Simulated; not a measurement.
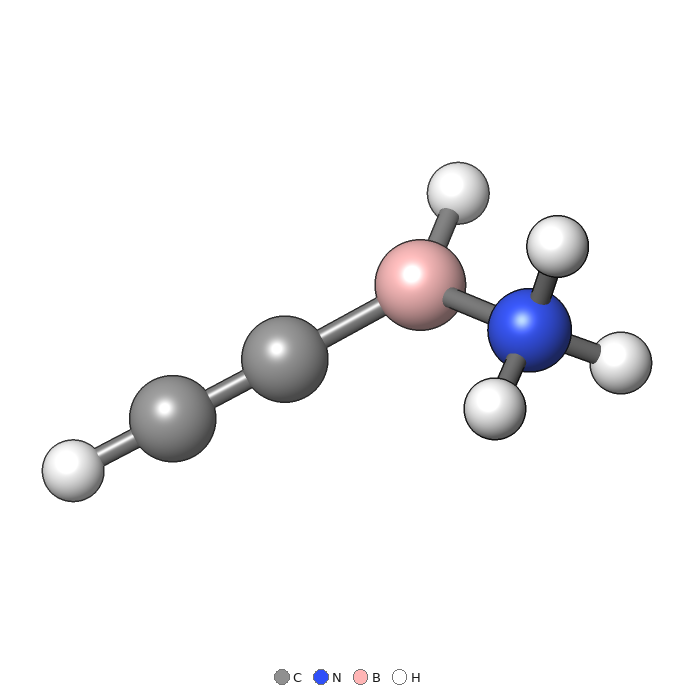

Charge +1, singlet. Computed geometry: PBE0-D4/def2-TZVP optimisation. No frequency run is at hand to confirm it as a minimum. Method: RHF-CCSD(T), frozen core/def2-TZVPP.

### Give the T1 diagnostic at this level.

0.013.

Time and hardware: a run of the CCSD(T)/def2-TZVPP calculation behind this (9 atoms in its input) took 54 s (wall time) on 2 threads of Intel Xeon Platinum 8175M. The host was shared with other jobs. The program was a development build.
